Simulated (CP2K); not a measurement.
# HF/STO-3G run of NSF3 (thiazyl trifluoride)

What is the vertical singlet–triplet gap of NSF3 (thiazyl trifluoride) at HF/STO-3G? 

Program for the calculation: CP2K 2026.2.

8 further runs of the same task are left out: 7 that didn't finish, 1 set aside as unsound or not needed.

**1. Starting point**

NSF3: 5 atoms, total charge 0, spin state singlet. As SMILES, `N#S(F)(F)F`. The shape is that of a PBE0-D4/def2-TZVP optimisation.

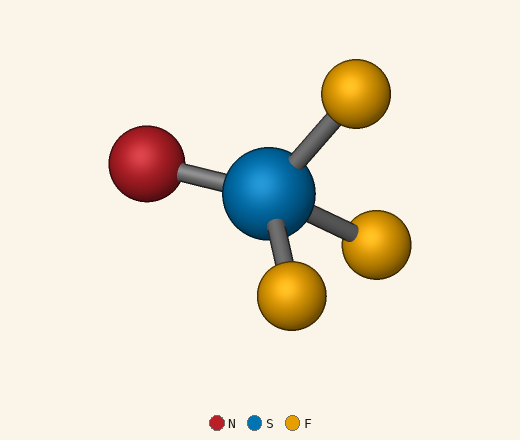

The structure, seen from a chosen angle (nitrogen red, sulfur blue, fluorine amber).

**2. A single-point energy at HF/STO-3G**

Input file calc.inp:

```
&global
    project_name calc
    run_type ENERGY
    print_level MEDIUM
&end

&force_eval
    method Quickstep
    &dft
        basis_set_file_name ./sto_3g.basis
        potential_file_name POTENTIAL
        &qs
            method GAPW
            eps_default 1.0E-10
        &end
        &mgrid
            cutoff 280
            rel_cutoff 50
            ngrids 4
        &end
        &poisson
            periodic NONE
            poisson_solver MULTIPOLE
        &end
        &scf
            scf_guess ATOMIC
            eps_scf 1.0E-07
            max_scf 150
            added_mos 3
            &diagonalization
                algorithm STANDARD
            &end
            &mixing
                method DIRECT_P_MIXING
                alpha 0.4
            &end
        &end
        &xc
            &xc_functional NONE
            &end
            &hf
                fraction 1
                &screening
                    eps_schwarz 1.0E-10
                &end
                &memory
                    max_memory 1050
                &end
            &end
        &end
        &print
            &moments
                periodic F
                reference COM
                max_moment 1
            &end
            &mo ON
                energies T
                occupation_numbers T
                ndigits 6
                &each
                    qs_scf 0
                &end
                add_last NUMERIC
            &end
            &lowdin ON
            &end
            &hirshfeld OFF
            &end
        &end
    &end
    &subsys
        &cell
            abc 9.1 9.2 9.5
            periodic NONE
        &end
        &coord
            N     -0.349630    -0.004150     1.591380
            S     -0.047340    -0.000560     0.215490
            F      1.023370    -0.939300    -0.408980
            F     -1.108620    -0.317610    -0.875740
            F      0.482210     1.261610    -0.522150
        &end
        &topology
            &center_coordinates
            &end
        &end
        &kind N
            basis_set STO-3G
            potential ALL
            lebedev_grid 194
            radial_grid 100
        &end
        &kind S
            basis_set STO-3G
            potential ALL
            lebedev_grid 194
            radial_grid 100
        &end
        &kind F
            basis_set STO-3G
            potential ALL
            lebedev_grid 194
            radial_grid 100
        &end
    &end
&end
```

The run is started by

```bash
$ OMP_NUM_THREADS=1 cp2k.psmp -i calc.inp -o calc.out
```

What it wrote:

```text
CP2K| version string:                                       CP2K version 2026.2
[...]
 GLOBAL| Method name                                                        CP2K
[...]
 GLOBAL| Run type                                                         ENERGY
[...]
 DFT| Spin restricted Kohn-Sham (RKS) calculation                            RKS
 DFT| Multiplicity                                                             1
[...]
 DFT| Charge                                                                   0
[...]
 QS| Method:                                                                GAPW
[...]
 QS| Density cutoff [a.u.]:                                                140.0
[...]
 QS| Relative density cutoff [a.u.]:                                        25.0
[...]
                             - Atoms:                                          5
[...]
                             - Spherical basis functions:                     29
[...]
 Number of electrons:                                                         50
[...]
     1 P_Mix/Diag. 0.40E+00    0.8     1.13309293      -741.3259315700 -7.41E+02
[...]
    18 DIIS/Diag.  0.78E-07    0.2     0.00000007      -740.5137148016 -1.14E-13
  *** SCF run converged in    18 steps ***
[...]
  Overlap energy of the core charge distribution:               0.00000758664693
  Self energy of the core charge distribution:               -533.43323792641922
  Core Hamiltonian energy:                                   -239.14046223253860
  Hartree energy:                                              78.63301189956584
  Exchange-correlation energy:                                  0.00000000000000
  Hartree-Fock Exchange energy:                               -62.66227079456046
[...]
                     Mulliken Population Analysis
 #  Atom  Element  Kind  Atomic population                           Net charge
       1     N        1          7.623431                             -0.623431
       2     S        2         14.611967                              1.388033
       3     F        3          9.254862                             -0.254862
       4     F        3          9.254873                             -0.254873
       5     F        3          9.254866                             -0.254866
 # Total charge                             50.000000                  0.000000
[...]
  Dipole moment [Debye]
    X=  0.5073128E+00 Y=  0.6191237E-02 Z= -0.2303656E+01  Total=      2.3588628
 ENERGY| Total FORCE_EVAL ( QS ) energy [hartree]           -740.513714801632887
[...]
```

It took 4.8 s on 1 thread of Arm Neoverse V1, shared host; peak memory 0.43 GiB.

**3. The triplet, same level**

Input file molecule.xyz:

```xyz
5

N     -0.349630    -0.004150     1.591380
S     -0.047340    -0.000560     0.215490
F      1.023370    -0.939300    -0.408980
F     -1.108620    -0.317610    -0.875740
F      0.482210     1.261610    -0.522150
```

Input file run.inp:

```
&FORCE_EVAL
  METHOD QS
  &DFT
    BASIS_SET_FILE_NAME ./sto_3g.basis
    POTENTIAL_FILE_NAME POTENTIAL
    MULTIPLICITY 3
    UKS T
    &QS
      METHOD GAPW
      EPS_DEFAULT 1.0E-10
    &END QS
    &MGRID
      CUTOFF 280
      REL_CUTOFF 50
      NGRIDS 4
    &END MGRID
    &POISSON
      PERIODIC NONE
      POISSON_SOLVER MULTIPOLE
    &END POISSON
    &SCF
      SCF_GUESS ATOMIC
      EPS_SCF 1.0E-06
      MAX_SCF 40
      &OT
        MINIMIZER CG
        PRECONDITIONER FULL_SINGLE_INVERSE
        LINESEARCH 3PNT
      &END OT
      &OUTER_SCF
        EPS_SCF 1.0E-06
        MAX_SCF 10
      &END OUTER_SCF
    &END SCF
    &XC
      &XC_FUNCTIONAL NONE
      &END XC_FUNCTIONAL
      &HF
        FRACTION 1
        &SCREENING
          EPS_SCHWARZ 1.0E-10
        &END SCREENING
        &MEMORY
          MAX_MEMORY 1050
        &END MEMORY
      &END HF
    &END XC
    &PRINT
      &MOMENTS
        PERIODIC F
        REFERENCE COM
        MAX_MOMENT 1
      &END MOMENTS
      &MO_CUBES
        NLUMO 3
        NHOMO -1
        WRITE_CUBE F
      &END MO_CUBES
      &LOWDIN ON
      &END LOWDIN
      &HIRSHFELD OFF
      &END HIRSHFELD
      &MO_MOLDEN ON
        NDIGITS 8
        NLUMO 3
      &END MO_MOLDEN
    &END PRINT
  &END DFT
  &SUBSYS
    &CELL
      ABC 9.1 9.2 9.5
      PERIODIC NONE
    &END CELL
    &TOPOLOGY
      COORD_FILE_NAME molecule.xyz
      COORD_FILE_FORMAT XYZ
      &CENTER_COORDINATES
      &END CENTER_COORDINATES
    &END TOPOLOGY
    &KIND N
      BASIS_SET STO-3G
      POTENTIAL ALL
      LEBEDEV_GRID 194
      RADIAL_GRID 100
    &END KIND
    &KIND S
      BASIS_SET STO-3G
      POTENTIAL ALL
      LEBEDEV_GRID 194
      RADIAL_GRID 100
    &END KIND
    &KIND F
      BASIS_SET STO-3G
      POTENTIAL ALL
      LEBEDEV_GRID 194
      RADIAL_GRID 100
    &END KIND
  &END SUBSYS
&END FORCE_EVAL
&GLOBAL
  PROJECT_NAME run
  RUN_TYPE ENERGY
  PRINT_LEVEL MEDIUM
&END GLOBAL
```

The run is started by

```bash
$ OMP_NUM_THREADS=1 cp2k.psmp -i run.inp > run.out 2>&1
```

What it wrote:

```text
CP2K| version string:                                       CP2K version 2026.2
[...]
 GLOBAL| Method name                                                        CP2K
[...]
 GLOBAL| Run type                                                         ENERGY
[...]
 DFT| Spin unrestricted (spin-polarized) Kohn-Sham calculation               UKS
 DFT| Multiplicity                                                             3
[...]
 DFT| Charge                                                                   0
[...]
 QS| Method:                                                                GAPW
[...]
 QS| Density cutoff [a.u.]:                                                140.0
[...]
 QS| Relative density cutoff [a.u.]:                                        25.0
[...]
                             - Atoms:                                          5
[...]
                             - Spherical basis functions:                     29
[...]
 Number of electrons:                                                         26
[...]
     1 OT CG       0.64E-01    0.9     0.73203939      -704.2596557039 -7.04E+02
[...]
     8 OT CG       0.12E-01    0.3     0.00000094      -740.3662636961 -1.36E-11
  *** SCF run converged in     8 steps ***
[...]
  Overlap energy of the core charge distribution:               0.00000758664693
  Self energy of the core charge distribution:               -533.43323792641922
  Core Hamiltonian energy:                                   -238.64463727548377
  Hartree energy:                                              78.31174879653199
  Exchange-correlation energy:                                  0.00000000000000
  Hartree-Fock Exchange energy:                               -62.84752959544417
[...]
                     Mulliken Population Analysis
 #  Atom  Element  Kind  Atomic population (alpha,beta) Net charge  Spin moment
       1     N        1         4.287581     3.225285    -0.512866     1.062295
       2     S        2         7.555922     7.275998     1.168080     0.279925
       3     F        3         4.605005     4.619096    -0.224102    -0.014091
       4     F        3         4.946474     4.260641    -0.207114     0.685833
       5     F        3         4.605018     4.618980    -0.223998    -0.013962
 # Total charge and spin       26.000000    24.000000    -0.000000     2.000000
[...]
  Dipole moment [Debye]
    X=  0.1166473E+01 Y=  0.2163889E+00 Z= -0.1385287E+01  Total=      1.8238711
[...]
 HOMO - LUMO gap [eV] :   13.513667
 ENERGY| Total FORCE_EVAL ( QS ) energy [hartree]           -740.366263696127021
[...]
```

It took 4.6 min on 1 thread of Arm Neoverse V1, shared host; peak memory 0.45 GiB.

**4. Summary of results**

At HF/STO-3G:

| quantity | value |
| --- | --- |
| singlet: total energy | -740.51371 Eh |
| singlet: dipole moment | 2.36 D |
| singlet: HOMO energy | -7.71 eV |
| singlet: LUMO energy | 9.28 eV |
| singlet: HOMO–LUMO gap | 16.99 eV |
| triplet: total energy | -740.36626 Eh |
| triplet: dipole moment | 1.82 D |
| triplet: HOMO energy (highest over α and β) | -2.74 eV |
| triplet: LUMO energy (lowest over α and β) | 5.49 eV |
| triplet: ⟨S²⟩ | 2.009 |
| vertical energy of the triplet above the singlet | 4.012 eV |

In words: At this shape the triplet lies 4.01 eV (93 kcal/mol) above the singlet. In a minimal basis such a difference can be off by several eV, whatever the method.
